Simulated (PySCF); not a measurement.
## Frequency calculation, with input and output: Mo2Cl (charge +1)

- system: Mo2Cl, charge +1
- method: RKS-based PBE0, Cl def2-SVP, Mo def2-SVP with ECP28; non-relativistic Hamiltonian with a scalar-relativistic core potential; density fitting (PySCF 2.14.0)

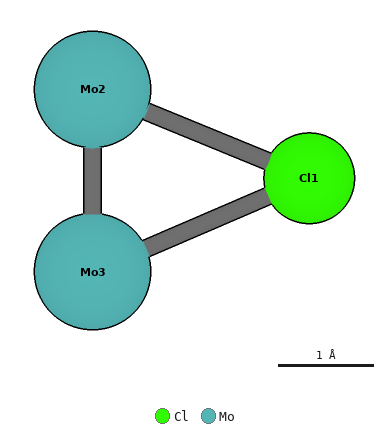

Figure 1. The structure (ball-and-stick view, seen on its broad side; atoms are numbered from 1 in the order of the input). Sticks mark near contacts.

Input
```python
from pyscf import gto, scf, dft
mol = gto.M(atom='''
Cl     0.000000     0.000000    -1.944766
Mo     0.964001     0.000000     0.347294
Mo    -0.964001     0.000000     0.347294''',
    basis={'Cl': 'def2-SVP', 'Mo': 'def2-SVP'},
    ecp={'Mo': 'def2-SVP'},
    charge=1, spin=0)
mf = dft.RKS(mol, xc='PBE0')
mf.grids.atom_grid = (75, 302)
aux = {'Cl': 'def2-universal-JKFIT', 'Mo': 'def2-universal-JKFIT'}
mf = mf.density_fit(auxbasis=aux)
mf.conv_tol = 1e-09
mf.diis_space = 10
mf.max_cycle = 60
mf.verbose = 4
mf.kernel()
```

The script is an equivalent of the set-up of the self-consistent field. The run itself was carried out by a driver, which started from the orbitals of the step before it where there was one and computed the further properties.

Machine: 2 threads of Arm Neoverse N1, 98 GiB of memory available, shared host.

Launched with:
```bash
OMP_NUM_THREADS=2 python axn.py task.json out
```

Output
```
init E= -595.936211230069
  HOMO = -0.408522772787741  LUMO = -0.294018466616754  gap/eV = 3.11582
cycle= 1 E= -595.936211150008  delta_E= 8.01e-08  |g|= 0.000671  |ddm|= 0.000426
  HOMO = -0.408522900375111  LUMO = -0.294018368464886  gap/eV = 3.11583
cycle= 2 E= -595.936202636064  delta_E= 8.51e-06  |g|= 0.00692  |ddm|= 0.00439
  HOMO = -0.408522770346473  LUMO = -0.294018472771433  gap/eV = 3.11582
cycle= 3 E= -595.936211230829  delta_E= -8.59e-06  |g|= 2.76e-07  |ddm|= 0.004
  HOMO = -0.408522775931832  LUMO = -0.294018476619116  gap/eV = 3.11582
cycle= 4 E= -595.936211230833  delta_E= -3.75e-12  |g|= 1.76e-07  |ddm|= 5.09e-07
  HOMO = -0.40852277889667  LUMO = -0.294018471092491  gap/eV = 3.11582
Extra cycle  E= -595.93621123083  delta_E= 2.84e-12  |g|= 1.54e-06  |ddm|= 1.1e-06
converged SCF energy = -595.93621123083
```

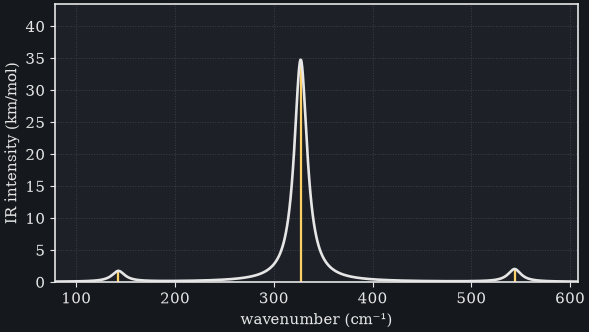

Figure 2. Harmonic infrared spectrum, unscaled: sticks (degenerate modes added up, dark ones marked on the axis) with a Lorentzian envelope of 16 cm⁻¹ full width, scaled to the tallest stick. 3 modes from 143 to 544 cm⁻¹, none imaginary. The strongest line is at 327 cm⁻¹ (35 km/mol). All modes, in cm⁻¹ (km/mol): 143 (1.7), 327 (35), 544 (2.0).

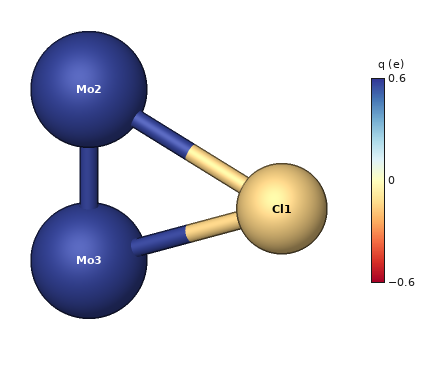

Figure 3. Mulliken charges, as the colour of each atom (ball-and-stick view, seen at a tilt; atoms are numbered from 1 in the order of the input). By element: Cl −0.14 and Mo +0.57 e.

Summary

```csv
quantity,value
outcome,converged
total energy,−595.936211 hartree
HOMO,−11.12 eV
LUMO,−8.00 eV
zero-point energy,0.002309 hartree
"wavenumbers, lowest and highest",143 and 544 cm⁻¹
wall time,39 s (CPU time 73 s)
peak memory,0.77 GiB
```
